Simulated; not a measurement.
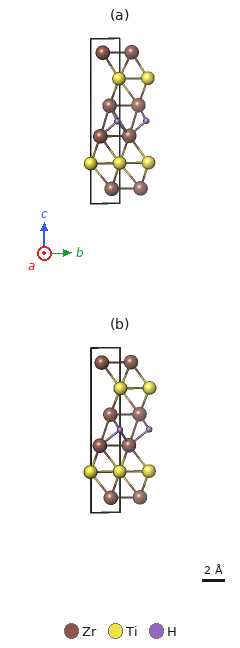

The structure of crystalline Zr$_{4}$Ti$_{2}$H (a generated structure, set up in P1) (coarse preliminary run) before (top) and after (bottom) a relaxation, at one scale.

The picture is a ball-and-stick view of the cell of the calculation, repeated 1 × 2 × 1 with one cell outlined, seen along the a axis.

All numbers below come from an electronic-structure code, DFT PBE, scalar-relativistic, plane waves, PAW. Settings: plane-wave cutoff 420 eV; k-point mesh 12 × 12 × 2; occupations gaussian; smearing width 0.2 eV; no spin polarisation; cell and atoms relaxed; force threshold 0.025 eV/Å; at most 60 steps.

**Summarise the run.**

The run was cut off at its time limit before the relaxation converged, so the last structure is only a point on the way. The atom that moves furthest relative to the cell is the H atom (0.20 Å roughly along [1 2 0]). By element the largest moves are H 0.20 Å, Zr 0.14 Å, Ti 0.10 Å. Cell: a 3.096 → 3.121 Å (+0.8 %), b 3.148 → 3.162 Å (+0.4 %), c 15.336 → 15.314 Å (−0.1 %), α 89.8° → 89.9°, β 88.8° → 88.6°, γ 121.4° → 120.4°. Volume +2.2 %. Some distances before and after: H–Zr 2.111 → 2.380 Å, Zr–Zr 3.370 → 3.496 Å, Ti–Zr 3.134 → 3.017 Å, H–Zr 2.471 → 2.357 Å. Among the angles between lasting bonds that change: Zr–H–Zr 169.8° → 179.3°, Zr–H–Zr 87.5° → 96.2°, Zr–H–Zr 170.7° → 179.4°. The space group stays P1 (No. 1). The energy falls by 16.6 meV per atom in 2 geometry steps. Largest force component: 0.43 eV/Å at the start, 0.28 eV/Å at the end. Pressure: 1.69 GPa at the start and −0.60 GPa at the end. Cost: 9.7 min on 1 thread of Arm Neoverse N1, on a shared host, peak memory 0.82 GiB.
